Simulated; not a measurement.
## Run report: CH12O2Si4, molecular dynamics (part 1 of 3)

CH12O2Si4, computed with RKS B3LYP-D4/6-31G.

It belongs to a series of runs on one base structure; here: dynamics from the start. Figures and captions count atoms from 1; the log counts them from 0 in places.

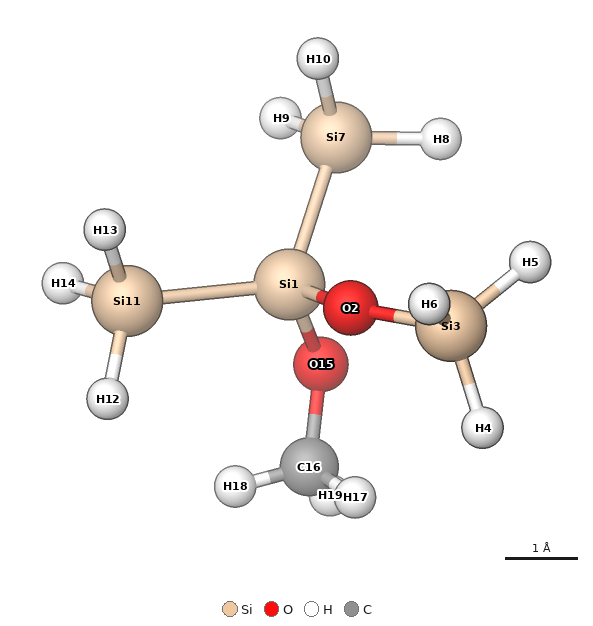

The starting structure (ball-and-stick view, seen at a tilt; atoms are numbered from 1 in the order of the input). Bond lengths as drawn: C–H 1.09 to 1.10 Å, C–O 1.45 Å, H–Si 1.50 to 1.51 Å, O–Si 1.70 to 1.74 Å and Si–Si 2.37 to 2.38 Å.

**Input file**
```yaml
crystal:
  periodic: [false, false, false]
  atoms:
    - { symbol: Si, position_ang: [-0.174943, -0.037939, 0.038661] }
    - { symbol: O, position_ang: [-0.701626, 0.131995, 1.650917] }
    - { symbol: Si, position_ang: [-0.781899, -0.303381, 3.297104] }
    - { symbol: H, position_ang: [-1.816901, -1.376885, 3.492977] }
    - { symbol: H, position_ang: [0.550867, -0.815026, 3.776322] }
    - { symbol: H, position_ang: [-1.163201, 0.910688, 4.090578] }
    - { symbol: Si, position_ang: [2.186649, 0.040325, -0.099695] }
    - { symbol: H, position_ang: [2.793266, -1.064657, 0.714964] }
    - { symbol: H, position_ang: [2.622009, -0.096666, -1.529784] }
    - { symbol: H, position_ang: [2.682429, 1.35838, 0.427546] }
    - { symbol: Si, position_ang: [-1.394037, 1.62189, -1.147249] }
    - { symbol: H, position_ang: [-2.875495, 1.416499, -1.00041] }
    - { symbol: H, position_ang: [-1.041979, 2.975676, -0.600466] }
    - { symbol: H, position_ang: [-1.047333, 1.593143, -2.610007] }
    - { symbol: O, position_ang: [-0.51953, -1.637793, -0.544571] }
    - { symbol: C, position_ang: [-1.840645, -2.228244, -0.645269] }
    - { symbol: H, position_ang: [-2.28464, -2.37021, 0.347463] }
    - { symbol: H, position_ang: [-2.514816, -1.606834, -1.250799] }
    - { symbol: H, position_ang: [-1.720775, -3.199261, -1.128983] }
basis:
  gaussian: { orbitals: "6-31G" }
hamiltonian:
  xc: b3lyp
  dispersion: d4
md:
  timestep: 0.5
  n_steps: 100
  ensemble: nve
  temperature: 500.0
  initial_velocities: maxwell_boltzmann
  seed: 553073
```

Hardware: 2 threads of Arm Neoverse V2, 24 GiB of memory available, shared host.

Run as:
```bash
dft run input.yaml --threads 2 --pin off --max-ram 3072MiB --backend cpu --events-out ev --progress --plain --runs-dir out
```

**Output**
```
Engine: dft, aarch64-unknown-linux-gnu
Functional definition: B3LYP
  parameter a0 = 0.2
  parameter ax = 0.72
  parameter ac = 0.81
  exchange = (1 - a0 - ax)*slater_x + ax*b88_x + a0*exact_x
  correlation = (1 - ac)*vwn_rpa_c + ac*lyp_c
1318 factors; integrals over basis functions are off by at most 1.7e-4 eV
mean field evaluation 1: about -36825.7657 eV, gradient 6.8e1 eV
mean field evaluation 2: about -36796.9818 eV, gradient 1.4e2 eV
mean field evaluation 4: about -36834.4123 eV, gradient 6.7e0 eV
mean field evaluation 8: about -36834.6064 eV, gradient 6.4e-1 eV
mean field evaluation 16: about -36834.6073 eV, gradient 7.0e-6 eV
mean field -36834.60731233 eV, -1353.6468513347 hartree, gradient 7.9e-6 eV, S^2 0.000000; 0 other end points of the search recorded, 0 dependent functions left out
the calculation of the forces begins
reference -36834.60767922 eV, -1353.6468648173 hartree; 45, 45 occupied and 58, 58 virtual orbitals, 1318 factors
md step     0: t =     0.00 fs  T =   500.0 K  F+E_penalty+E_count = -36835.44813748 eV  E_kin = 1.098710 eV  conserved = -36834.34942749 eV  (29 SCF iters)
these checks for a lower state are left out or cut short: starts, cluster_reference, orbital_swaps, neighbouring_geometries, increment
1318 factors; integrals over basis functions are off by at most 1.7e-4 eV
mean field -36834.59209609 eV, -1353.6462921482 hartree, gradient 1.0e-5 eV, S^2 0.000000; 0 other end points of the search recorded, 0 dependent functions left out
the calculation of the forces begins
reference -36834.59246342 eV, -1353.6463056470 hartree; 45, 45 occupied and 58, 58 virtual orbitals, 1318 factors
md step     1: t =     0.50 fs  T =   493.0 K  F+E_penalty+E_count = -36835.43248850 eV  E_kin = 1.083281 eV  conserved = -36834.34920787 eV  (33 SCF iters, 3 dispersion substeps)
[... from here on the SCF iterations and repeated set-up lines of each step are left out, up to the last step ...]
md step     2: t =     1.00 fs  T =   473.4 K  F+E_penalty+E_count = -36835.38893503 eV  E_kin = 1.040206 eV  conserved = -36834.34872948 eV  (33 SCF iters, 3 dispersion substeps)
md step     3: t =     1.50 fs  T =   444.5 K  F+E_penalty+E_count = -36835.32483396 eV  E_kin = 0.976733 eV  conserved = -36834.34810111 eV  (32 SCF iters, 3 dispersion substeps)
md step     4: t =     2.00 fs  T =   410.7 K  F+E_penalty+E_count = -36835.24996798 eV  E_kin = 0.902522 eV  conserved = -36834.34744574 eV  (32 SCF iters, 3 dispersion substeps)
md step     5: t =     2.50 fs  T =   376.7 K  F+E_penalty+E_count = -36835.17458580 eV  E_kin = 0.827701 eV  conserved = -36834.34688430 eV  (25 SCF iters, 3 dispersion substeps)
md step     6: t =     3.00 fs  T =   346.3 K  F+E_penalty+E_count = -36835.10750919 eV  E_kin = 0.761000 eV  conserved = -36834.34650966 eV  (25 SCF iters, 3 dispersion substeps)
md step     7: t =     3.50 fs  T =   322.3 K  F+E_penalty+E_count = -36835.05463423 eV  E_kin = 0.708257 eV  conserved = -36834.34637722 eV  (25 SCF iters, 3 dispersion substeps)
md step     8: t =     4.00 fs  T =   305.6 K  F+E_penalty+E_count = -36835.01806723 eV  E_kin = 0.671576 eV  conserved = -36834.34649095 eV  (25 SCF iters, 3 dispersion substeps)
md step     9: t =     4.50 fs  T =   295.5 K  F+E_penalty+E_count = -36834.99607353 eV  E_kin = 0.649272 eV  conserved = -36834.34680164 eV  (25 SCF iters, 3 dispersion substeps)
md step    10: t =     5.00 fs  T =   289.7 K  F+E_penalty+E_count = -36834.98384809 eV  E_kin = 0.636630 eV  conserved = -36834.34721804 eV  (25 SCF iters, 3 dispersion substeps)
md step    11: t =     5.50 fs  T =   285.5 K  F+E_penalty+E_count = -36834.97495123 eV  E_kin = 0.627326 eV  conserved = -36834.34762491 eV  (33 SCF iters, 3 dispersion substeps)
md step    12: t =     6.00 fs  T =   280.0 K  F+E_penalty+E_count = -36834.96312165 eV  E_kin = 0.615215 eV  conserved = -36834.34790672 eV  (32 SCF iters, 3 dispersion substeps)
md step    13: t =     6.50 fs  T =   271.3 K  F+E_penalty+E_count = -36834.94406183 eV  E_kin = 0.596080 eV  conserved = -36834.34798194 eV  (32 SCF iters, 3 dispersion substeps)
md step    14: t =     7.00 fs  T =   258.9 K  F+E_penalty+E_count = -36834.91666377 eV  E_kin = 0.568825 eV  conserved = -36834.34783899 eV  (32 SCF iters, 3 dispersion substeps)
md step    15: t =     7.50 fs  T =   243.7 K  F+E_penalty+E_count = -36834.88313270 eV  E_kin = 0.535575 eV  conserved = -36834.34755802 eV  (32 SCF iters, 3 dispersion substeps)
md step    16: t =     8.00 fs  T =   227.8 K  F+E_penalty+E_count = -36834.84774771 eV  E_kin = 0.500466 eV  conserved = -36834.34728144 eV  (25 SCF iters, 3 dispersion substeps)
md step    17: t =     8.50 fs  T =   212.8 K  F+E_penalty+E_count = -36834.81471473 eV  E_kin = 0.467578 eV  conserved = -36834.34713641 eV  (25 SCF iters, 3 dispersion substeps)
md step    18: t =     9.00 fs  T =   199.8 K  F+E_penalty+E_count = -36834.78627414 eV  E_kin = 0.439120 eV  conserved = -36834.34715401 eV  (25 SCF iters, 3 dispersion substeps)
md step    19: t =     9.50 fs  T =   188.8 K  F+E_penalty+E_count = -36834.76222753 eV  E_kin = 0.414973 eV  conserved = -36834.34725467 eV  (24 SCF iters, 3 dispersion substeps)
md step    20: t =    10.00 fs  T =   179.2 K  F+E_penalty+E_count = -36834.74108554 eV  E_kin = 0.393770 eV  conserved = -36834.34731525 eV  (29 SCF iters, 3 dispersion substeps)
md step    21: t =    10.50 fs  T =   170.5 K  F+E_penalty+E_count = -36834.72189283 eV  E_kin = 0.374638 eV  conserved = -36834.34725443 eV  (25 SCF iters, 3 dispersion substeps)
md step    22: t =    11.00 fs  T =   163.1 K  F+E_penalty+E_count = -36834.70548021 eV  E_kin = 0.358407 eV  conserved = -36834.34707338 eV  (25 SCF iters, 3 dispersion substeps)
md step    23: t =    11.50 fs  T =   158.2 K  F+E_penalty+E_count = -36834.69450380 eV  E_kin = 0.347665 eV  conserved = -36834.34683926 eV  (25 SCF iters, 3 dispersion substeps)
md step    24: t =    12.00 fs  T =   157.4 K  F+E_penalty+E_count = -36834.69245866 eV  E_kin = 0.345813 eV  conserved = -36834.34664524 eV  (25 SCF iters, 3 dispersion substeps)
md step    25: t =    12.50 fs  T =   161.9 K  F+E_penalty+E_count = -36834.70227573 eV  E_kin = 0.355706 eV  conserved = -36834.34656925 eV  (25 SCF iters, 3 dispersion substeps)
md step    26: t =    13.00 fs  T =   172.2 K  F+E_penalty+E_count = -36834.72511197 eV  E_kin = 0.378461 eV  conserved = -36834.34665094 eV  (25 SCF iters, 3 dispersion substeps)
md step    27: t =    13.50 fs  T =   187.9 K  F+E_penalty+E_count = -36834.75970660 eV  E_kin = 0.412822 eV  conserved = -36834.34688508 eV  (25 SCF iters, 3 dispersion substeps)
md step    28: t =    14.00 fs  T =   207.1 K  F+E_penalty+E_count = -36834.80242322 eV  E_kin = 0.455192 eV  conserved = -36834.34723111 eV  (25 SCF iters, 3 dispersion substeps)
md step    29: t =    14.50 fs  T =   227.7 K  F+E_penalty+E_count = -36834.84787868 eV  E_kin = 0.500254 eV  conserved = -36834.34762446 eV  (25 SCF iters, 3 dispersion substeps)
md step    30: t =    15.00 fs  T =   246.6 K  F+E_penalty+E_count = -36834.88995328 eV  E_kin = 0.541961 eV  conserved = -36834.34799242 eV  (32 SCF iters, 3 dispersion substeps)
md step    31: t =    15.50 fs  T =   261.5 K  F+E_penalty+E_count = -36834.92293847 eV  E_kin = 0.574670 eV  conserved = -36834.34826843 eV  (32 SCF iters, 3 dispersion substeps)
md step    32: t =    16.00 fs  T =   270.4 K  F+E_penalty+E_count = -36834.94262260 eV  E_kin = 0.594227 eV  conserved = -36834.34839510 eV  (33 SCF iters, 3 dispersion substeps)
md step    33: t =    16.50 fs  T =   272.5 K  F+E_penalty+E_count = -36834.94720881 eV  E_kin = 0.598878 eV  conserved = -36834.34833106 eV  (32 SCF iters, 3 dispersion substeps)
md step    34: t =    17.00 fs  T =   268.5 K  F+E_penalty+E_count = -36834.93796548 eV  E_kin = 0.589907 eV  conserved = -36834.34805896 eV  (32 SCF iters, 3 dispersion substeps)
md step    35: t =    17.50 fs  T =   260.2 K  F+E_penalty+E_count = -36834.91945677 eV  E_kin = 0.571854 eV  conserved = -36834.34760274 eV  (32 SCF iters, 3 dispersion substeps)
md step    36: t =    18.00 fs  T =   251.2 K  F+E_penalty+E_count = -36834.89907968 eV  E_kin = 0.552027 eV  conserved = -36834.34705232 eV  (26 SCF iters, 3 dispersion substeps)
md step    37: t =    18.50 fs  T =   245.3 K  F+E_penalty+E_count = -36834.88559735 eV  E_kin = 0.539034 eV  conserved = -36834.34656338 eV  (26 SCF iters, 3 dispersion substeps)
md step    38: t =    19.00 fs  T =   245.9 K  F+E_penalty+E_count = -36834.88668663 eV  E_kin = 0.540371 eV  conserved = -36834.34631605 eV  (25 SCF iters, 3 dispersion substeps)
md step    39: t =    19.50 fs  T =   254.7 K  F+E_penalty+E_count = -36834.90618472 eV  E_kin = 0.559757 eV  conserved = -36834.34642773 eV  (25 SCF iters, 3 dispersion substeps)
md step    40: t =    20.00 fs  T =   271.0 K  F+E_penalty+E_count = -36834.94234068 eV  E_kin = 0.595466 eV  conserved = -36834.34687478 eV  (25 SCF iters, 3 dispersion substeps)
md step    41: t =    20.50 fs  T =   291.6 K  F+E_penalty+E_count = -36834.98818942 eV  E_kin = 0.640695 eV  conserved = -36834.34749479 eV  (27 SCF iters, 3 dispersion substeps)
md step    42: t =    21.00 fs  T =   312.2 K  F+E_penalty+E_count = -36835.03400744 eV  E_kin = 0.685934 eV  conserved = -36834.34807393 eV  (29 SCF iters, 3 dispersion substeps)
md step    43: t =    21.50 fs  T =   328.6 K  F+E_penalty+E_count = -36835.07057714 eV  E_kin = 0.722127 eV  conserved = -36834.34845042 eV  (32 SCF iters, 3 dispersion substeps)
md step    44: t =    22.00 fs  T =   338.2 K  F+E_penalty+E_count = -36835.09171225 eV  E_kin = 0.743144 eV  conserved = -36834.34856872 eV  (32 SCF iters, 3 dispersion substeps)
md step    45: t =    22.50 fs  T =   339.8 K  F+E_penalty+E_count = -36835.09521546 eV  E_kin = 0.746751 eV  conserved = -36834.34846434 eV  (32 SCF iters, 3 dispersion substeps)
md step    46: t =    23.00 fs  T =   334.1 K  F+E_penalty+E_count = -36835.08241588 eV  E_kin = 0.734196 eV  conserved = -36834.34822033 eV  (32 SCF iters, 3 dispersion substeps)
md step    47: t =    23.50 fs  T =   322.7 K  F+E_penalty+E_count = -36835.05694733 eV  E_kin = 0.709028 eV  conserved = -36834.34791975 eV  (33 SCF iters, 3 dispersion substeps)
md step    48: t =    24.00 fs  T =   307.6 K  F+E_penalty+E_count = -36835.02346153 eV  E_kin = 0.675840 eV  conserved = -36834.34762108 eV  (32 SCF iters, 3 dispersion substeps)
md step    49: t =    24.50 fs  T =   290.9 K  F+E_penalty+E_count = -36834.98667962 eV  E_kin = 0.639326 eV  conserved = -36834.34735347 eV  (25 SCF iters, 3 dispersion substeps)
md step    50: t =    25.00 fs  T =   274.7 K  F+E_penalty+E_count = -36834.95087011 eV  E_kin = 0.603741 eV  conserved = -36834.34712945 eV  (25 SCF iters, 3 dispersion substeps)
md step    51: t =    25.50 fs  T =   260.6 K  F+E_penalty+E_count = -36834.91960651 eV  E_kin = 0.572649 eV  conserved = -36834.34695764 eV  (25 SCF iters, 3 dispersion substeps)
md step    52: t =    26.00 fs  T =   249.7 K  F+E_penalty+E_count = -36834.89560995 eV  E_kin = 0.548759 eV  conserved = -36834.34685108 eV  (25 SCF iters, 3 dispersion substeps)
md step    53: t =    26.50 fs  T =   242.9 K  F+E_penalty+E_count = -36834.88055983 eV  E_kin = 0.533738 eV  conserved = -36834.34682166 eV  (25 SCF iters, 3 dispersion substeps)
md step    54: t =    27.00 fs  T =   240.3 K  F+E_penalty+E_count = -36834.87492573 eV  E_kin = 0.528054 eV  conserved = -36834.34687214 eV  (26 SCF iters, 3 dispersion substeps)
md step    55: t =    27.50 fs  T =   241.6 K  F+E_penalty+E_count = -36834.87797023 eV  E_kin = 0.530988 eV  conserved = -36834.34698245 eV  (26 SCF iters, 3 dispersion substeps)
md step    56: t =    28.00 fs  T =   246.2 K  F+E_penalty+E_count = -36834.88807658 eV  E_kin = 0.540965 eV  conserved = -36834.34711176 eV  (26 SCF iters, 3 dispersion substeps)
md step    57: t =    28.50 fs  T =   253.1 K  F+E_penalty+E_count = -36834.90335079 eV  E_kin = 0.556131 eV  conserved = -36834.34722027 eV  (26 SCF iters, 3 dispersion substeps)
md step    58: t =    29.00 fs  T =   261.6 K  F+E_penalty+E_count = -36834.92216746 eV  E_kin = 0.574862 eV  conserved = -36834.34730526 eV  (26 SCF iters, 3 dispersion substeps)
md step    59: t =    29.50 fs  T =   271.1 K  F+E_penalty+E_count = -36834.94317806 eV  E_kin = 0.595765 eV  conserved = -36834.34741285 eV  (26 SCF iters, 3 dispersion substeps)
md step    60: t =    30.00 fs  T =   280.8 K  F+E_penalty+E_count = -36834.96461022 eV  E_kin = 0.617001 eV  conserved = -36834.34760920 eV  (26 SCF iters, 3 dispersion substeps)
md step    61: t =    30.50 fs  T =   289.2 K  F+E_penalty+E_count = -36834.98334147 eV  E_kin = 0.635431 eV  conserved = -36834.34791021 eV  (32 SCF iters, 3 dispersion substeps)
md step    62: t =    31.00 fs  T =   294.2 K  F+E_penalty+E_count = -36834.99473818 eV  E_kin = 0.646501 eV  conserved = -36834.34823693 eV  (33 SCF iters, 3 dispersion substeps)
md step    63: t =    31.50 fs  T =   293.7 K  F+E_penalty+E_count = -36834.99387603 eV  E_kin = 0.645431 eV  conserved = -36834.34844533 eV  (29 SCF iters, 3 dispersion substeps)
md step    64: t =    32.00 fs  T =   286.4 K  F+E_penalty+E_count = -36834.97768995 eV  E_kin = 0.629278 eV  conserved = -36834.34841205 eV  (33 SCF iters, 3 dispersion substeps)
md step    65: t =    32.50 fs  T =   272.5 K  F+E_penalty+E_count = -36834.94680086 eV  E_kin = 0.598692 eV  conserved = -36834.34810929 eV  (32 SCF iters, 3 dispersion substeps)
md step    66: t =    33.00 fs  T =   254.1 K  F+E_penalty+E_count = -36834.90593508 eV  E_kin = 0.558319 eV  conserved = -36834.34761605 eV  (33 SCF iters, 3 dispersion substeps)
md step    67: t =    33.50 fs  T =   234.7 K  F+E_penalty+E_count = -36834.86273432 eV  E_kin = 0.515657 eV  conserved = -36834.34707773 eV  (33 SCF iters, 3 dispersion substeps)
md step    68: t =    34.00 fs  T =   217.9 K  F+E_penalty+E_count = -36834.82555558 eV  E_kin = 0.478913 eV  conserved = -36834.34664251 eV  (25 SCF iters, 3 dispersion substeps)
md step    69: t =    34.50 fs  T =   207.0 K  F+E_penalty+E_count = -36834.80119342 eV  E_kin = 0.454782 eV  conserved = -36834.34641095 eV  (25 SCF iters, 3 dispersion substeps)
md step    70: t =    35.00 fs  T =   203.4 K  F+E_penalty+E_count = -36834.79329913 eV  E_kin = 0.446885 eV  conserved = -36834.34641428 eV  (25 SCF iters, 3 dispersion substeps)
md step    71: t =    35.50 fs  T =   207.2 K  F+E_penalty+E_count = -36834.80185780 eV  E_kin = 0.455238 eV  conserved = -36834.34661983 eV  (25 SCF iters, 3 dispersion substeps)
md step    72: t =    36.00 fs  T =   216.9 K  F+E_penalty+E_count = -36834.82364771 eV  E_kin = 0.476689 eV  conserved = -36834.34695900 eV  (25 SCF iters, 3 dispersion substeps)
md step    73: t =    36.50 fs  T =   230.2 K  F+E_penalty+E_count = -36834.85329568 eV  E_kin = 0.505942 eV  conserved = -36834.34735369 eV  (25 SCF iters, 3 dispersion substeps)
md step    74: t =    37.00 fs  T =   244.3 K  F+E_penalty+E_count = -36834.88449987 eV  E_kin = 0.536763 eV  conserved = -36834.34773715 eV  (25 SCF iters, 3 dispersion substeps)
md step    75: t =    37.50 fs  T =   256.2 K  F+E_penalty+E_count = -36834.91111730 eV  E_kin = 0.563059 eV  conserved = -36834.34805818 eV  (32 SCF iters, 3 dispersion substeps)
md step    76: t =    38.00 fs  T =   263.8 K  F+E_penalty+E_count = -36834.92803581 eV  E_kin = 0.579764 eV  conserved = -36834.34827144 eV  (33 SCF iters, 3 dispersion substeps)
md step    77: t =    38.50 fs  T =   265.6 K  F+E_penalty+E_count = -36834.93191536 eV  E_kin = 0.583579 eV  conserved = -36834.34833614 eV  (32 SCF iters, 3 dispersion substeps)
md step    78: t =    39.00 fs  T =   261.0 K  F+E_penalty+E_count = -36834.92185130 eV  E_kin = 0.573633 eV  conserved = -36834.34821837 eV  (33 SCF iters, 3 dispersion substeps)
md step    79: t =    39.50 fs  T =   251.2 K  F+E_penalty+E_count = -36834.89986154 eV  E_kin = 0.551947 eV  conserved = -36834.34791477 eV  (33 SCF iters, 3 dispersion substeps)
md step    80: t =    40.00 fs  T =   238.2 K  F+E_penalty+E_count = -36834.87084196 eV  E_kin = 0.523356 eV  conserved = -36834.34748614 eV  (32 SCF iters, 3 dispersion substeps)
md step    81: t =    40.50 fs  T =   225.0 K  F+E_penalty+E_count = -36834.84156400 eV  E_kin = 0.494508 eV  conserved = -36834.34705624 eV  (25 SCF iters, 3 dispersion substeps)
md step    82: t =    41.00 fs  T =   214.8 K  F+E_penalty+E_count = -36834.81871762 eV  E_kin = 0.471946 eV  conserved = -36834.34677134 eV  (25 SCF iters, 3 dispersion substeps)
md step    83: t =    41.50 fs  T =   209.3 K  F+E_penalty+E_count = -36834.80670844 eV  E_kin = 0.459995 eV  conserved = -36834.34671345 eV  (25 SCF iters, 3 dispersion substeps)
md step    84: t =    42.00 fs  T =   209.1 K  F+E_penalty+E_count = -36834.80642630 eV  E_kin = 0.459573 eV  conserved = -36834.34685360 eV  (29 SCF iters, 3 dispersion substeps)
md step    85: t =    42.50 fs  T =   213.3 K  F+E_penalty+E_count = -36834.81568824 eV  E_kin = 0.468611 eV  conserved = -36834.34707683 eV  (25 SCF iters, 3 dispersion substeps)
md step    86: t =    43.00 fs  T =   220.1 K  F+E_penalty+E_count = -36834.83093387 eV  E_kin = 0.483662 eV  conserved = -36834.34727166 eV  (25 SCF iters, 3 dispersion substeps)
md step    87: t =    43.50 fs  T =   228.2 K  F+E_penalty+E_count = -36834.84893147 eV  E_kin = 0.501539 eV  conserved = -36834.34739201 eV  (25 SCF iters, 3 dispersion substeps)
md step    88: t =    44.00 fs  T =   236.7 K  F+E_penalty+E_count = -36834.86754156 eV  E_kin = 0.520080 eV  conserved = -36834.34746146 eV  (25 SCF iters, 3 dispersion substeps)
md step    89: t =    44.50 fs  T =   244.8 K  F+E_penalty+E_count = -36834.88544506 eV  E_kin = 0.537916 eV  conserved = -36834.34752952 eV  (33 SCF iters, 3 dispersion substeps)
md step    90: t =    45.00 fs  T =   252.0 K  F+E_penalty+E_count = -36834.90143464 eV  E_kin = 0.553806 eV  conserved = -36834.34762881 eV  (32 SCF iters, 3 dispersion substeps)
md step    91: t =    45.50 fs  T =   257.7 K  F+E_penalty+E_count = -36834.91393787 eV  E_kin = 0.566186 eV  conserved = -36834.34775168 eV  (32 SCF iters, 3 dispersion substeps)
md step    92: t =    46.00 fs  T =   260.9 K  F+E_penalty+E_count = -36834.92111306 eV  E_kin = 0.573253 eV  conserved = -36834.34785956 eV  (32 SCF iters, 3 dispersion substeps)
md step    93: t =    46.50 fs  T =   261.0 K  F+E_penalty+E_count = -36834.92141433 eV  E_kin = 0.573508 eV  conserved = -36834.34790650 eV  (32 SCF iters, 3 dispersion substeps)
md step    94: t =    47.00 fs  T =   257.8 K  F+E_penalty+E_count = -36834.91427594 eV  E_kin = 0.566414 eV  conserved = -36834.34786185 eV  (32 SCF iters, 3 dispersion substeps)
md step    95: t =    47.50 fs  T =   251.6 K  F+E_penalty+E_count = -36834.90055991 eV  E_kin = 0.552834 eV  conserved = -36834.34772560 eV  (32 SCF iters, 3 dispersion substeps)
md step    96: t =    48.00 fs  T =   243.5 K  F+E_penalty+E_count = -36834.88255912 eV  E_kin = 0.535034 eV  conserved = -36834.34752462 eV  (32 SCF iters, 3 dispersion substeps)
md step    97: t =    48.50 fs  T =   234.9 K  F+E_penalty+E_count = -36834.86358031 eV  E_kin = 0.516277 eV  conserved = -36834.34730368 eV  (24 SCF iters, 3 dispersion substeps)
md step    98: t =    49.00 fs  T =   227.6 K  F+E_penalty+E_count = -36834.84728104 eV  E_kin = 0.500178 eV  conserved = -36834.34710276 eV  (24 SCF iters, 3 dispersion substeps)
```

Time and hardware: the B3LYP-D4/6-31G dynamics run behind this (19 atoms in its input) took 9.4 min of wall time on 2 threads of Arm Neoverse V2. The machine was shared, and the program was a development build.
